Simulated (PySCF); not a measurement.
**Run report: SnH5F, geometry relaxation**

SnH5F, computed with RKS PBE0-D4/def2-TZVP, density fitting (PySCF 2.14.0).

The geometry is a transition state displaced along its imaginary mode. The reaction was set up to form Sn1–H7 and F2–H6 and to break Sn1–F2 and H6–H7 (atoms counted from 1 in the order of the input); sticks are drawn by distance alone.

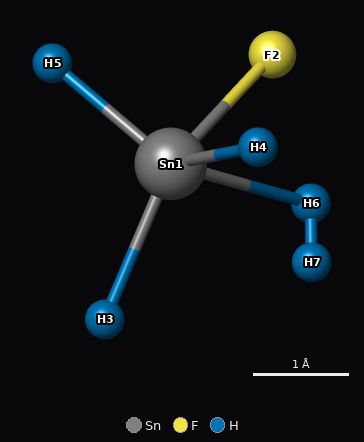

Figure 1. The input geometry (ball-and-stick view, seen at a tilt; atoms are numbered from 1 in the order of the input). Sticks mark near contacts.

Input file
```python
import json, numpy as np
from pyscf import gto, scf, dft, mp, cc
EV, BOHR = 27.211386245988, 0.529177210903
mol = gto.M(atom="""
Sn -0.576120 -0.188255 -0.102540
F 0.310425 1.494427 0.653504
H -0.153205 -1.348123 -1.385504
H -0.950615 -1.023565 1.316674
H -1.660352 0.893150 -0.777731
H 1.439365 0.406487 0.220407
H 1.590502 -0.234120 0.075088
""", basis="def2-tzvp", ecp={"Sn": "def2-svp"}, charge=0, spin=0, max_memory=7225, verbose=0)
def mean_field(mol, dm=None):
    mf = dft.RKS(mol, xc="pbe0").density_fit()
    mf.conv_tol = 1e-9; mf.grids.level = 4
    mf.kernel(dm0=dm)
    if not mf.converged: mf = mf.newton().run(mf.mo_coeff, mf.mo_occ)
    assert mf.converged
    return mf
def d4(mol):
    from pyscf.dispersion.dftd4 import DFTD4Dispersion
    real = gto.M(atom=[(mol.atom_pure_symbol(i), mol.atom_coord(i)) for i in range(7)], unit='B', charge=mol.charge, spin=None, basis='def2-svp', verbose=0)
    r = DFTD4Dispersion(real, xc="pbe0", atm=True).get_dispersion(grad=True); return r["energy"], r["gradient"]
def energy_and_gradient(mol, dm=None):
    mf = mean_field(mol, dm); e, g = d4(mol)
    return mf, (mf.e_tot + e) * EV, (mf.nuc_grad_method().kernel()[:7] + g) * EV / BOHR
out = {}
# rational-function steps on a BFGS-updated Hessian; the first Hessian (eV/A^2) comes from GFN2-xTB
H = np.load("h0.npy"); x = mol.atom_coords(unit="A").ravel(); dm = old = None; trust = 0.2; steps = []
for it in range(90):
    mol.set_geom_(x.reshape(-1, 3), unit="A"); mf, e, g = energy_and_gradient(mol, dm); g = g.ravel(); dm = mf.make_rdm1()
    print(f"relax step {it + 1}: E = {e:.6f} eV, largest force component {abs(g).max():.4f} eV/A", flush=True); steps.append([e, x.reshape(-1, 3).tolist(), (-g).reshape(-1, 3).tolist()])
    if abs(g).max() < 0.008: out['converged'] = True; break
    if old is not None:
        s, z = x - old[0], g - old[1]
        if s @ z > 1e-8: H = H + np.outer(z, z) / (s @ z) - np.outer(H @ s, H @ s) / (s @ H @ s)
        trust = max(0.03, trust / 2) if e > old[2] + 1e-4 else min(0.35, trust * 1.3)
    w, V = np.linalg.eigh(H); w = np.maximum(abs(w), 0.08); f = V.T @ g; M = np.diag(np.append(w, 0.0)); M[-1, :-1] = M[:-1, -1] = f
    dx = V @ (-f / (w - np.linalg.eigvalsh(M)[0])); big = np.linalg.norm(dx.reshape(-1, 3), axis=1).max(); dx *= min(1, trust / big)
    old = (x, g, e); x = x + dx
out.update(energy=e, forces=steps[-1][2], positions=steps[-1][1], steps=steps)
out['s2'] = mf.spin_square()[0]; out['nelec'] = mol.nelec
print(f"Total energy {out['energy']:.6f} eV, <S^2> {out['s2']:.4f}")
json.dump(out, open("out.json", "w"), default=float)
```

Hardware: 4 threads of INTEL XEON PLATINUM @ 2.10GHz, 23 GiB of memory available, shared host.

Launched with:
```bash
OMP_NUM_THREADS=4 python run.py
```

What the program printed
```
relax step 1: E = -8626.686040 eV, largest force component 4.2909 eV/A
relax step 2: E = -8627.255070 eV, largest force component 1.9084 eV/A
relax step 3: E = -8627.644213 eV, largest force component 0.6600 eV/A
relax step 4: E = -8627.860155 eV, largest force component 0.6720 eV/A
relax step 5: E = -8627.880348 eV, largest force component 0.6790 eV/A
relax step 6: E = -8627.875733 eV, largest force component 1.0526 eV/A
relax step 7: E = -8627.944474 eV, largest force component 0.6560 eV/A
relax step 8: E = -8627.946778 eV, largest force component 0.3453 eV/A
relax step 9: E = -8627.962106 eV, largest force component 0.0748 eV/A
relax step 10: E = -8627.964291 eV, largest force component 0.0416 eV/A
relax step 11: E = -8627.965645 eV, largest force component 0.0371 eV/A
relax step 12: E = -8627.966486 eV, largest force component 0.0221 eV/A
relax step 13: E = -8627.966698 eV, largest force component 0.0284 eV/A
relax step 14: E = -8627.966958 eV, largest force component 0.0239 eV/A
relax step 15: E = -8627.967481 eV, largest force component 0.0162 eV/A
relax step 16: E = -8627.968153 eV, largest force component 0.0299 eV/A
relax step 17: E = -8627.968860 eV, largest force component 0.0754 eV/A
relax step 18: E = -8627.969191 eV, largest force component 0.0120 eV/A
relax step 19: E = -8627.969405 eV, largest force component 0.0154 eV/A
relax step 20: E = -8627.969627 eV, largest force component 0.0228 eV/A
relax step 21: E = -8627.969863 eV, largest force component 0.0130 eV/A
relax step 22: E = -8627.970005 eV, largest force component 0.0220 eV/A
relax step 23: E = -8627.970175 eV, largest force component 0.0148 eV/A
relax step 24: E = -8627.970293 eV, largest force component 0.0063 eV/A
```

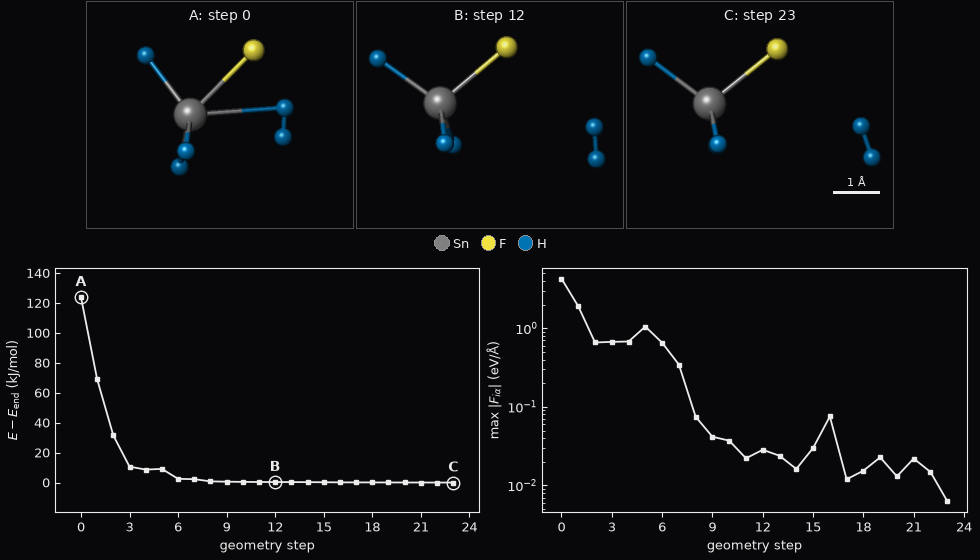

Figure 2. Frames of the relaxation (ball-and-stick view, seen at a tilt) above the curves, on which the letters mark them (the first geometry is step 0 here and step 1 in the log).

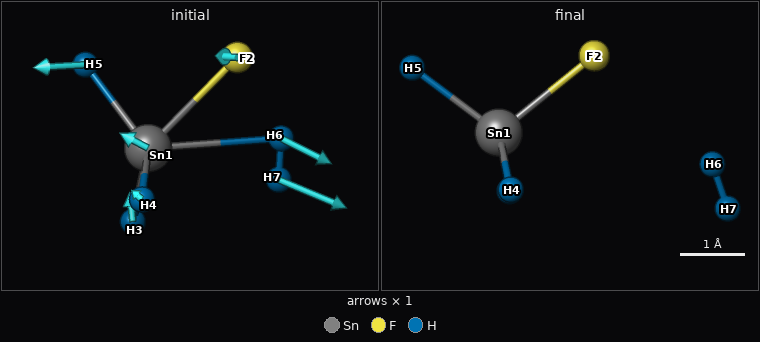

Figure 3. Before (left) and after (right) the relaxation, at one scale (ball-and-stick view, seen at a tilt). The teal arrows give the displacements, at true length. Over 23 geometry steps the energy falls by 123.9 kJ/mol. The largest force component goes from 4.3 to 0.0063 eV/Å. The atom that moves furthest after the best rigid fit is H7 (1.17 Å). Largest moves by element: H 1.17 Å, F 0.53 Å, Sn 0.52 Å. Among the contacts that change: Sn1–H6 2.126 → 3.420 Å, Sn1–F2 2.047 → 1.928 Å, Sn1–H3 1.780 → 1.701 Å, H6–H7 0.674 → 0.748 Å. Among the angles that change: F2–Sn1–H3 134.3° → 104.8°, F2–Sn1–H5 84.2° → 104.4°, H3–Sn1–H5 106.5° → 113.8°. (Atoms are counted from 1 in the order of the input.)

```
Total energy -8627.970293 eV, <S^2> 0.0000
```

Trajectory as extended XYZ (Å, eV, eV/Å), 24 frames, from step=1 to step=24
```
7
Properties=species:S:1:pos:R:3:forces:R:3 step=1 energy=-8626.68604
Sn   -0.5761   -0.1883   -0.1025   -0.4798   0.4620  -0.2281
F     0.3104    1.4944    0.6535   -0.6798  -0.3589  -0.2108
H    -0.1532   -1.3481   -1.3855    0.1972   0.6403   0.6442
H    -0.9506   -1.0236    1.3167    0.0116  -0.0497   0.1024
H    -1.6604    0.8931   -0.7777   -0.5806   0.0233  -0.2032
H     1.4394    0.4065    0.2204   -0.1056   3.5734   0.9671
H     1.5905   -0.2341    0.0751    1.6370  -4.2909  -1.0689
7
Properties=species:S:1:pos:R:3:forces:R:3 step=2 energy=-8627.25507
Sn   -0.6436   -0.1226   -0.0923   -1.0207  -0.4931  -0.3721
F     0.2563    1.4235    0.6094    0.1250   0.8686   0.2735
H    -0.0611   -1.1985   -1.2899    0.2194   0.1902   0.0575
H    -0.9934   -0.9888    1.3097   -0.0891  -0.0986   0.1878
H    -1.8123    0.8543   -0.7933   -0.5387   0.0350  -0.1479
H     1.5488    0.3531    0.2106    0.3563   1.4083   0.4898
H     1.7053   -0.3212    0.0468    0.9479  -1.9084  -0.4855
7
Properties=species:S:1:pos:R:3:forces:R:3 step=3 energy=-8627.64421
Sn   -0.7725   -0.0779   -0.0919   -0.1252   0.4954   0.1444
F     0.2909    1.4736    0.5463   -0.6586  -0.5910  -0.3027
H     0.0315   -1.0664   -1.2578   -0.1741   0.3174   0.1802
H    -1.0917   -1.0113    1.3347    0.0404   0.3429  -0.3504
H    -2.0711    0.8293   -0.7957    0.2334  -0.3287   0.2447
H     1.7319    0.2914    0.2341    0.4602  -0.6600  -0.0745
H     1.8810   -0.4357    0.0347    0.2252   0.4211   0.1603
7
Properties=species:S:1:pos:R:3:forces:R:3 step=4 energy=-8627.86016
Sn   -0.8593   -0.0349   -0.1153   -0.5501  -0.1996  -0.2292
F     0.2517    1.3964    0.4839    0.1836   0.5205   0.1653
H     0.0236   -0.9054   -1.2683   -0.0362  -0.0223  -0.0811
H    -1.2191   -0.9080    1.2869    0.0075  -0.1112   0.1240
H    -2.2178    0.7879   -0.7376    0.0415  -0.0474  -0.0237
H     1.9466    0.1940    0.2870    0.2536  -0.6720  -0.1470
H     2.0776   -0.5308    0.0731    0.0966   0.5305   0.1964
7
Properties=species:S:1:pos:R:3:forces:R:3 step=5 energy=-8627.88035
Sn   -0.9501    0.0244   -0.1096    0.4885   0.5519   0.6790
F     0.3488    1.4027    0.3980   -0.5488  -0.2948  -0.0960
H    -0.1321   -0.8667   -1.2347    0.3046  -0.4478  -0.5150
H    -1.2865   -0.8180    1.3245   -0.0204   0.0256   0.0341
H    -2.2259    0.8826   -0.7540   -0.4060   0.2757  -0.1215
H     2.0694    0.0452    0.3036    0.0954  -0.5202  -0.1215
H     2.1582   -0.6864    0.1093    0.0863   0.4034   0.1414
7
Properties=species:S:1:pos:R:3:forces:R:3 step=6 energy=-8627.87573
Sn   -1.0514    0.0438   -0.1409    0.7518  -1.0526  -0.4133
F     0.1648    1.4309    0.3646    0.0577   0.4014   0.1871
H    -0.0255   -0.8172   -1.3077   -0.6857   0.3285   0.5299
H    -1.2878   -0.8788    1.3086   -0.0685   0.2969  -0.3911
H    -2.3872    0.7996   -0.8539   -0.1119   0.0500   0.0696
H     2.1992    0.0385    0.4307   -0.1069   0.4795   0.1224
H     2.3537   -0.6566    0.2564    0.1672  -0.5057  -0.1042
7
Properties=species:S:1:pos:R:3:forces:R:3 step=7 energy=-8627.94447
Sn   -0.9778    0.0210   -0.1561   -0.6560  -0.2116  -0.0427
F     0.1886    1.4463    0.3604    0.1696   0.2889   0.0291
H    -0.1388   -0.9128   -1.2990    0.0385   0.0290  -0.0440
H    -1.2749   -0.8185    1.3055    0.0152   0.0708  -0.1186
H    -2.3957    0.7816   -0.8029    0.3819  -0.1445   0.1648
H     2.2075    0.0690    0.4082   -0.0330   0.1392   0.0352
H     2.3633   -0.6384    0.2431    0.0870  -0.1693  -0.0228
7
Properties=species:S:1:pos:R:3:forces:R:3 step=8 energy=-8627.94678
Sn   -0.9824    0.0244   -0.1945    0.3453   0.1040   0.0003
F     0.2176    1.4381    0.3647   -0.0776  -0.1488  -0.0217
H    -0.1078   -0.9074   -1.3187   -0.0150   0.0069   0.0720
H    -1.4340   -0.7724    1.2243    0.0371  -0.1149   0.1408
H    -2.2490    0.8804   -0.8770   -0.3293   0.1834  -0.2025
H     2.2066    0.0051    0.5125    0.0253  -0.2084  -0.0470
H     2.3440   -0.7183    0.3536    0.0169   0.1787   0.0596
7
Properties=species:S:1:pos:R:3:forces:R:3 step=9 energy=-8627.96211
Sn   -1.0046    0.0375   -0.1866    0.0748   0.0405  -0.0320
F     0.2023    1.4585    0.3150   -0.0391  -0.0332  -0.0043
H    -0.1289   -0.9234   -1.2826   -0.0086   0.0013   0.0067
H    -1.3795   -0.7525    1.2697   -0.0054   0.0003   0.0181
H    -2.3131    0.8497   -0.9017   -0.0460   0.0106   0.0016
H     2.2467    0.0018    0.5021   -0.0127  -0.0127  -0.0059
H     2.3948   -0.7172    0.3610    0.0406  -0.0061   0.0160
7
Properties=species:S:1:pos:R:3:forces:R:3 step=10 energy=-8627.96429
Sn   -1.0094    0.0468   -0.2004   -0.0385  -0.0320   0.0226
F     0.1969    1.4613    0.3059    0.0050   0.0341  -0.0011
H    -0.1311   -0.9107   -1.2961   -0.0095   0.0022  -0.0087
H    -1.3773   -0.7447    1.2619    0.0071   0.0137  -0.0306
H    -2.3401    0.8463   -0.8993    0.0231  -0.0043   0.0109
H     2.2849   -0.0097    0.5237   -0.0247   0.0285   0.0000
H     2.4421   -0.7261    0.3856    0.0412  -0.0416   0.0070
7
Properties=species:S:1:pos:R:3:forces:R:3 step=11 energy=-8627.96565
Sn   -1.0126    0.0535   -0.2108   -0.0371  -0.0146   0.0072
F     0.1945    1.4732    0.2800    0.0038   0.0225   0.0004
H    -0.1344   -0.9107   -1.3001   -0.0060  -0.0001  -0.0146
H    -1.3746   -0.7298    1.2561    0.0023   0.0114  -0.0149
H    -2.3472    0.8460   -0.9128    0.0348  -0.0116   0.0173
H     2.3239   -0.0236    0.5527   -0.0216   0.0054  -0.0067
H     2.4920   -0.7401    0.4249    0.0271  -0.0123   0.0111
7
Properties=species:S:1:pos:R:3:forces:R:3 step=12 energy=-8627.96649
Sn   -1.0139    0.0620   -0.2255   -0.0124  -0.0093   0.0218
F     0.1942    1.4818    0.2623    0.0167   0.0131  -0.0021
H    -0.1439   -0.9027   -1.3205    0.0056  -0.0047  -0.0131
H    -1.3702   -0.7178    1.2437   -0.0007   0.0013  -0.0094
H    -2.3455    0.8581   -0.9220   -0.0023   0.0024   0.0009
H     2.3627   -0.0409    0.5860   -0.0159  -0.0221  -0.0132
H     2.5443   -0.7565    0.4666    0.0122   0.0202   0.0148
7
Properties=species:S:1:pos:R:3:forces:R:3 step=13 energy=-8627.96670
Sn   -1.0110    0.0674   -0.2286    0.0136   0.0284  -0.0073
F     0.2028    1.4894    0.2470   -0.0163  -0.0282  -0.0049
H    -0.1467   -0.8958   -1.3308   -0.0017   0.0009  -0.0004
H    -1.3641   -0.7132    1.2396    0.0074  -0.0022   0.0091
H    -2.3484    0.8623   -0.9167    0.0064   0.0017   0.0024
H     2.3825   -0.0494    0.5948   -0.0174  -0.0128  -0.0124
H     2.5735   -0.7631    0.4808    0.0106   0.0130   0.0130
7
Properties=species:S:1:pos:R:3:forces:R:3 step=14 energy=-8627.96696
Sn   -1.0073    0.0707   -0.2313    0.0165   0.0239  -0.0047
F     0.2074    1.4904    0.2469   -0.0063  -0.0204  -0.0065
H    -0.1515   -0.8839   -1.3472    0.0019   0.0002  -0.0031
H    -1.3438   -0.7199    1.2349    0.0000  -0.0072   0.0125
H    -2.3499    0.8695   -0.9034   -0.0012   0.0031   0.0013
H     2.3908   -0.0517    0.5960   -0.0193  -0.0028  -0.0111
H     2.5911   -0.7627    0.4823    0.0112   0.0039   0.0112
7
Properties=species:S:1:pos:R:3:forces:R:3 step=15 energy=-8627.96748
Sn   -0.9985    0.0736   -0.2316    0.0012  -0.0044   0.0061
F     0.2171    1.4913    0.2461    0.0150  -0.0048  -0.0029
H    -0.1592   -0.8656   -1.3739    0.0007   0.0064   0.0032
H    -1.3061   -0.7371    1.2319   -0.0010   0.0034  -0.0108
H    -2.3520    0.8792   -0.8729   -0.0047  -0.0022   0.0042
H     2.3899   -0.0519    0.5889   -0.0162  -0.0030  -0.0111
H     2.6101   -0.7574    0.4774    0.0078   0.0051   0.0109
7
Properties=species:S:1:pos:R:3:forces:R:3 step=16 energy=-8627.96815
Sn   -0.9877    0.0753   -0.2288   -0.0090  -0.0189   0.0010
F     0.2316    1.4899    0.2466    0.0259   0.0052  -0.0002
H    -0.1666   -0.8449   -1.4009   -0.0070   0.0140   0.0119
H    -1.2630   -0.7577    1.2294   -0.0029   0.0077  -0.0211
H    -2.3552    0.8878   -0.8324    0.0022  -0.0107   0.0080
H     2.3720   -0.0526    0.5737   -0.0020  -0.0269  -0.0140
H     2.6194   -0.7508    0.4681   -0.0045   0.0299   0.0143
7
Properties=species:S:1:pos:R:3:forces:R:3 step=17 energy=-8627.96886
Sn   -0.9722    0.0772   -0.2231   -0.0106  -0.0243  -0.0078
F     0.2574    1.4851    0.2456    0.0252   0.0083   0.0063
H    -0.1712   -0.8276   -1.4204   -0.0082   0.0102   0.0105
H    -1.2253   -0.7740    1.2281    0.0008   0.0067  -0.0139
H    -2.3493    0.8972   -0.7918   -0.0041  -0.0046   0.0034
H     2.3297   -0.0593    0.5524    0.0288  -0.0722  -0.0173
H     2.6119   -0.7481    0.4623   -0.0293   0.0754   0.0192
7
Properties=species:S:1:pos:R:3:forces:R:3 step=18 energy=-8627.96919
Sn   -0.9645    0.0810   -0.2195    0.0079  -0.0069   0.0002
F     0.2812    1.4748    0.2548   -0.0009  -0.0074  -0.0026
H    -0.1773   -0.8151   -1.4319   -0.0090   0.0069   0.0091
H    -1.2125   -0.7804    1.2259    0.0017  -0.0003  -0.0089
H    -2.3432    0.9119   -0.7680   -0.0004   0.0034   0.0010
H     2.3149   -0.0735    0.5426    0.0074  -0.0100  -0.0081
H     2.6057   -0.7572    0.4567   -0.0043   0.0120   0.0107
7
Properties=species:S:1:pos:R:3:forces:R:3 step=19 energy=-8627.96940
Sn   -0.9586    0.0826   -0.2195    0.0035   0.0031   0.0005
F     0.2990    1.4645    0.2596   -0.0093  -0.0154  -0.0032
H    -0.1850   -0.8047   -1.4463   -0.0049   0.0031   0.0045
H    -1.2034   -0.7924    1.2178    0.0048  -0.0022  -0.0031
H    -2.3381    0.9248   -0.7492    0.0046   0.0053   0.0006
H     2.3173   -0.0931    0.5492    0.0069  -0.0031  -0.0069
H     2.6188   -0.7726    0.4686   -0.0037   0.0054   0.0092
7
Properties=species:S:1:pos:R:3:forces:R:3 step=20 energy=-8627.96963
Sn   -0.9562    0.0804   -0.2195   -0.0055   0.0065   0.0042
F     0.3128    1.4481    0.2691   -0.0068  -0.0141  -0.0007
H    -0.1951   -0.7972   -1.4597    0.0028  -0.0034  -0.0069
H    -1.1999   -0.8115    1.2073    0.0042  -0.0023   0.0024
H    -2.3323    0.9383   -0.7319    0.0032   0.0055   0.0005
H     2.3202   -0.1149    0.5587   -0.0039   0.0228  -0.0036
H     2.6287   -0.7909    0.4822    0.0069  -0.0205   0.0056
7
Properties=species:S:1:pos:R:3:forces:R:3 step=21 energy=-8627.96986
Sn   -0.9576    0.0754   -0.2208   -0.0115   0.0097   0.0026
F     0.3221    1.4297    0.2770   -0.0036  -0.0130  -0.0014
H    -0.2103   -0.7901   -1.4781    0.0012  -0.0009  -0.0053
H    -1.1933   -0.8344    1.1962    0.0001   0.0000  -0.0016
H    -2.3317    0.9504   -0.7121    0.0110  -0.0050   0.0051
H     2.3232   -0.1357    0.5658    0.0011   0.0130  -0.0044
H     2.6412   -0.8083    0.4946    0.0012  -0.0105   0.0059
7
Properties=species:S:1:pos:R:3:forces:R:3 step=22 energy=-8627.97000
Sn   -0.9692    0.0623   -0.2254   -0.0136   0.0040  -0.0041
F     0.3191    1.4026    0.2824    0.0220   0.0075   0.0073
H    -0.2303   -0.7956   -1.4917    0.0070  -0.0091  -0.0179
H    -1.2046   -0.8605    1.1819   -0.0094  -0.0062   0.0102
H    -2.3332    0.9563   -0.7063   -0.0085  -0.0057   0.0031
H     2.3265   -0.1564    0.5738    0.0049   0.0006  -0.0050
H     2.6486   -0.8283    0.5121   -0.0043   0.0019   0.0060
7
Properties=species:S:1:pos:R:3:forces:R:3 step=23 energy=-8627.97018
Sn   -0.9739    0.0554   -0.2274   -0.0050   0.0001  -0.0073
F     0.3263    1.3808    0.2918    0.0084  -0.0015  -0.0018
H    -0.2468   -0.7926   -1.5095   -0.0033   0.0045   0.0041
H    -1.2086   -0.8819    1.1716   -0.0074  -0.0008  -0.0038
H    -2.3357    0.9636   -0.6909    0.0030  -0.0107   0.0062
H     2.3283   -0.1759    0.5749   -0.0027   0.0148  -0.0033
H     2.6538   -0.8460    0.5166    0.0032  -0.0130   0.0040
7
Properties=species:S:1:pos:R:3:forces:R:3 step=24 energy=-8627.97029
Sn   -0.9861    0.0430   -0.2330    0.0043  -0.0027   0.0000
F     0.3234    1.3587    0.2886   -0.0003  -0.0038  -0.0037
H    -0.2640   -0.8037   -1.5189   -0.0055   0.0041   0.0056
H    -1.2259   -0.8972    1.1634   -0.0035  -0.0007  -0.0063
H    -2.3448    0.9582   -0.6900    0.0005  -0.0041   0.0017
H     2.3295   -0.1919    0.5720    0.0027  -0.0005  -0.0039
H     2.6559   -0.8628    0.5223   -0.0031   0.0019   0.0044
```

Summary

| quantity | value |
| --- | --- |
| outcome | converged |
| total energy | −8627.9703 eV |
| largest force (length of the vector) at the end | 0.009 eV/Å |
| wall time | 95 s (CPU time 5.4 min) |
| peak memory | 1.1 GiB |

Hardware used: 4 threads of Intel Xeon Platinum 8581C. The machine was shared with other jobs.
